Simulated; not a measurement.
# Layer-resolved density of states of Fe(100)

The density of states of Fe(100), projected onto the atoms of each layer (PBEsol, 14 × 14 k-points in the plane). Symbols along the top name the layers, the dashed line is the Fermi level. The brightest or darkest 1 % of values share one colour.

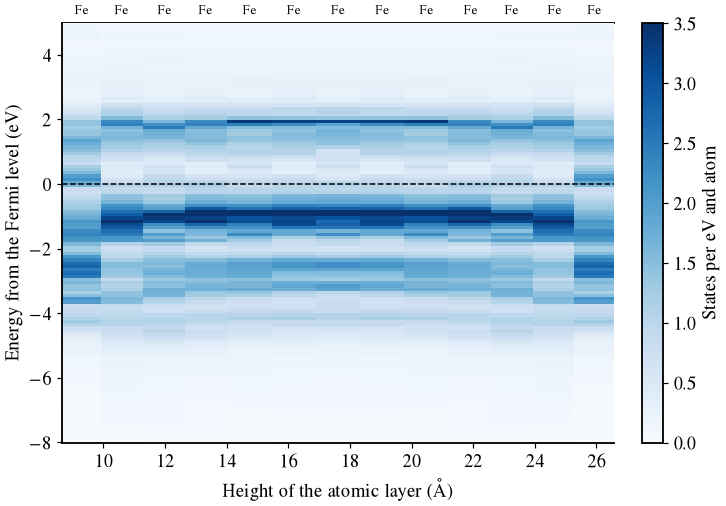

Within 1 eV of the Fermi level the lowest layer holds 1.31 states per eV and atom, the topmost 1.31 and the middle one 1.40. Of the filled states down to −8 eV, those at the surface spread less (root-mean-square width 1.33 eV) than those in the middle (1.51 eV), as atoms with fewer neighbours have narrower bands.

Values given without a source come from calculations.

Run time: 11 min on 4 threads of Arm Neoverse V1, shared host (SCF, bands and DOS, PBEsol, spin-polarised, Fe, 13 atoms, k-mesh 14×14×1, cutoff 420 eV).
